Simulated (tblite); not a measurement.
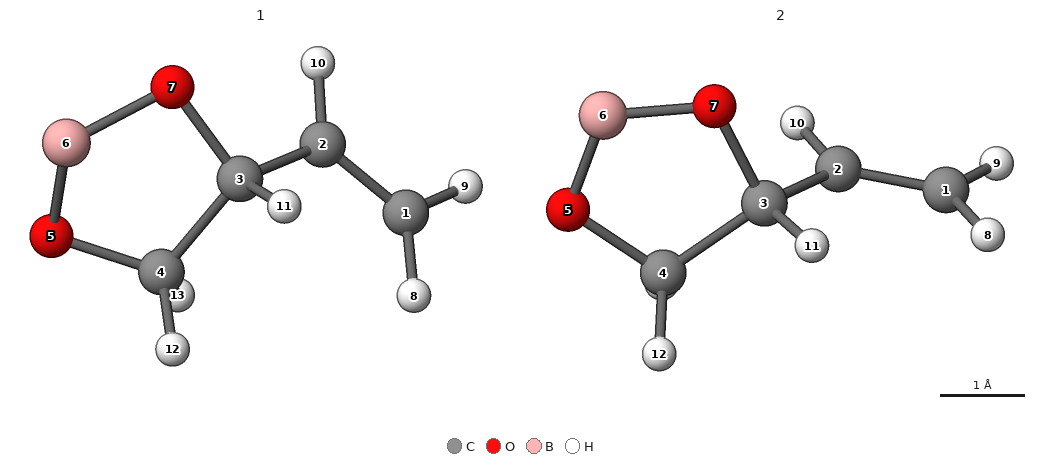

Two geometries of C₄H₆BO₂ (multiplicity 2), drawn at one scale. One is the start of a relaxation, the other its converged end. A ball-and-stick model, seen at a tilt.

Theory: tblite 0.8.0, GFN2-xTB geometry optimisation, gas phase. 

> Which one is relaxed?

Structure 2 is the relaxed one. H8 moves most after the best rigid fit: 1.10 Å. Largest moves by element: H 1.10 Å, C 0.41 Å, O 0.41 Å, B 0.39 Å. Some distances before and after: B6–O7 1.454 → 1.347 Å, O5–B6 1.456 → 1.354 Å, C3–O7 1.412 → 1.447 Å, C4–O5 1.396 → 1.428 Å. Bond angles that change, for instance: C4–O5–B6 99.6° → 108.5°, C3–O7–B6 100.0° → 108.9°, C3–C2–H10 120.5° → 114.7°. Among other motions, torsion angles change about C2–C3 by about 55°. After 94 geometry steps the energy has fallen by 20.6 kcal/mol. The run took 0.45 s on 1 thread of Arm Neoverse V1 (shared host).
